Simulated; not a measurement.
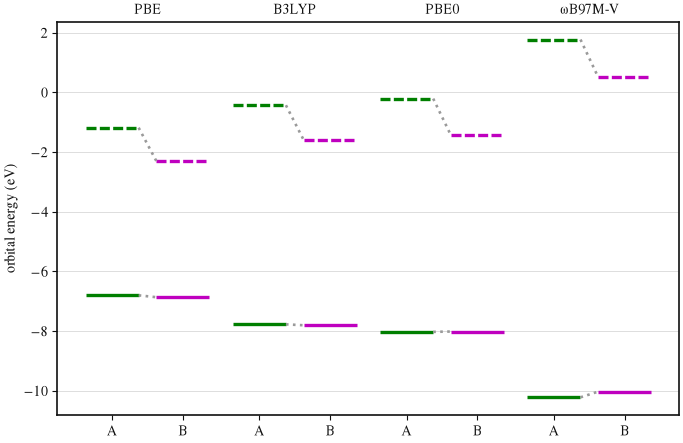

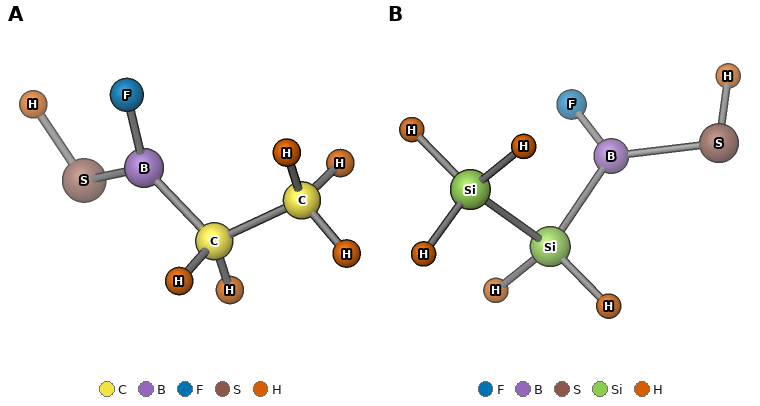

One change: A, C₂H₆BFS (SMILES CCB(F)S), becomes B, BSi₂H₆SF (SMILES FB(S)[SiH2][SiH3]). C₂H₅ on B is replaced by Si₂H₅. HOMO (solid) and LUMO (dashed) computed in def2-TZVPP at PBE0-D4/def2-TZVP geometries, both minima by their frequencies, gas phase. Empty levels above zero depend strongly on the basis.

> What does the change do to HOMO and LUMO?

PBE: the HOMO falls by 0.06 eV, the LUMO falls by 1.12 eV, and the separation goes from 5.62 to 4.57 eV. B3LYP: the HOMO falls by 0.03 eV, the LUMO falls by 1.16 eV, and the separation goes from 7.34 to 6.21 eV. PBE0: the HOMO hardly moves, the LUMO falls by 1.23 eV, and the separation goes from 7.82 to 6.58 eV. ωB97M-V: the HOMO rises by 0.19 eV, the LUMO falls by 1.26 eV, and the separation goes from 11.99 to 10.54 eV.

> Do the functionals agree on the effect?

Not on every direction; the HOMO shift lies between −0.06 and 0.19 eV and the LUMO shift between −1.26 and −1.12 eV, while the separations themselves differ by up to 6.4 eV between functionals.

Caveats: one conformer of each flexible molecule.
